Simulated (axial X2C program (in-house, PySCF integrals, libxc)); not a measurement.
## Relativistic diatomic calculation, with input and output: CaS⁺

CaS⁺, single determinant with M_S = 1/2 and |Λ| = 0 (not the lowest found). Computed at this level: PBE0, spin-free X2C-1e, Ca dyall-cv3z, S dyall-av3z (cores contracted) (axial X2C program (in-house, PySCF integrals, libxc)).

The input:
```
{"zs": [20, 16], "q": 1, "bas": ["dyall-cv3z", "dyall-av3z"], "levels": ["PBE0", "HF", "TPSS"], "cc": true, "r0": 2.41, "thr": -2.0, "nmax": 90, "npts": 10, "nst": 2, "ntry": 6}
```

The line is the task of a batch: nuclear charges, charge, bases, the levels to run, a first guess of the distance and further settings. This report covers PBE0 without spin-orbit coupling. The log is that of the reference distance 2.453 Å.

Hardware: 1 thread of Intel Xeon (Sapphire Rapids), 64 GiB of memory available, shared host.

Launched within a batch (the task file carries these settings):
```bash
python <driver script> task.json out
```

The program's output:
```
spin-free X2C-1e  PBE0
basis functions 167  fitting functions 659  grid points 5079
iter        total energy     max residual
   1      -1077.409243141     1.85e+00
   2      -1078.831446919     1.12e+00
   3      -1079.198198896     7.52e-02
   4      -1079.217936632     4.31e-02
   5      -1079.223258714     1.44e-02
   6      -1079.224141917     1.32e-02
   7      -1079.224797513     5.19e-03
   8      -1079.224848858     1.11e-03
   9      -1079.224862821     5.00e-04
  10      -1079.224865205     3.87e-04
  11      -1079.224865734     7.14e-05
  12      -1079.224865782     4.75e-05
  13      -1079.224865792     1.62e-05
converged
one-electron -1613.70908173  Coulomb 527.15275354  exact exchange -15.13160583  xc functional -46.56942566  nuclear repulsion 69.03249388
```

The points of the curve:

| R (Å) | E (hartree) | dipole (D; origin at the first atom, positive when the second is positive) | highest filled (eV) | lowest empty (eV) |
| --- | --- | --- | --- | --- |
| 2.306 | −1079.228344 | −4.06 | −11.64 | −9.35 |
| 2.379 | −1079.227579 | −4.37 | −11.43 | −9.29 |
| 2.453 | −1079.224866 | −4.67 | −11.23 | −9.21 |
| 2.539 | −1079.219876 | −5.02 | −11.01 | −9.12 |
| 2.625 | −1079.213495 | −5.36 | −10.80 | −9.02 |

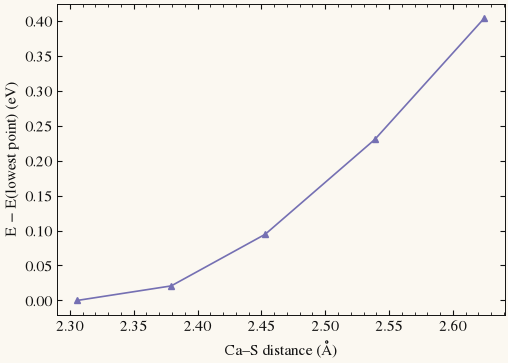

Energy at 5 bond lengths, for one set of occupations held fixed; the line joins the points. The lowest point is at 2.31 Å, the end of the range, so no minimum is bracketed. The lowest point lies 2.33 eV below Ca⁺ + S.

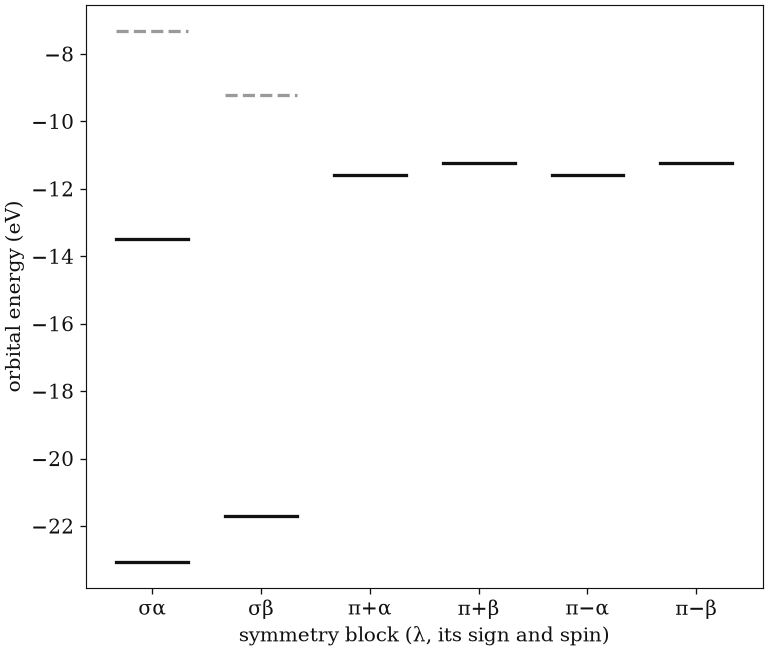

Orbital energies near the frontier at 2.45 Å, filled (solid) and empty (dashed); a label such as π−α means λ = −1 and α spin. The highest filled orbital (π+β; 81 % S p, 12 % Ca d) lies at −11.23 eV, the lowest empty one (σβ; 72 % S p, 14 % Ca s) at −9.21 eV.

Results in brief:

- outcome: converged
- largest ⟨S²⟩ along the curve: 0.76
- wall time: 4.7 s
- peak memory: 0.93 GiB

Remarks:

Limits: 5 of the 10 points asked for were kept.
